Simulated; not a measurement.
# States layer by layer in Rb/Au(100)

The density of states of Rb/Au(100), projected onto the atoms of each layer (PBE, 5 × 5 k-points in the plane). Symbols along the top name the layers, the dashed line is the Fermi level. The brightest or darkest 1 % of values share one colour.

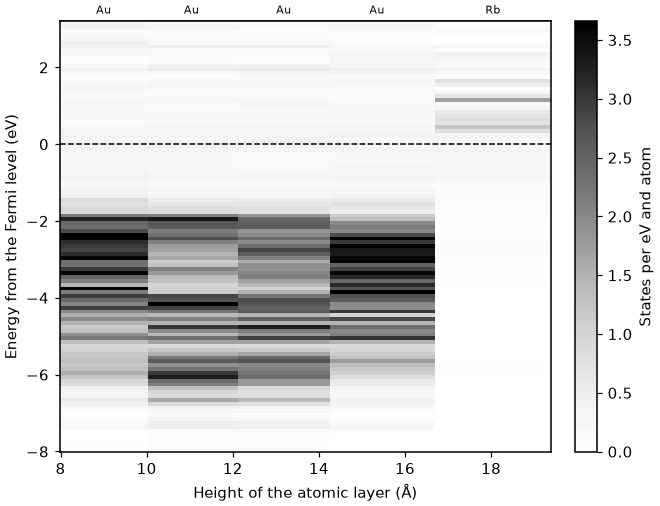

Within 1 eV of the Fermi level the Rb layer at 18.0 Å (one atom a cell, where full layers have four) has the most states, 0.44 per eV and atom, and the Au layers at 11.0, 13.2 and 15.3 Å the fewest, 0.25. There is one Rb atom to 33.3 Å² of surface. Rb sits on the upper face alone, in hollows; whether it would rather sit elsewhere isn't told here. The lower face is bare. Only some of the empty bands were computed, so the map stops below the last of them and may lack states near its top. Spin–orbit coupling is left out.

Run time: 2.9 min on 4 threads of Arm Neoverse V2, shared host (relaxation of atoms and DOS, PBE, RbAu16, 17 atoms, k-mesh 5×5×1, cutoff 420 eV).
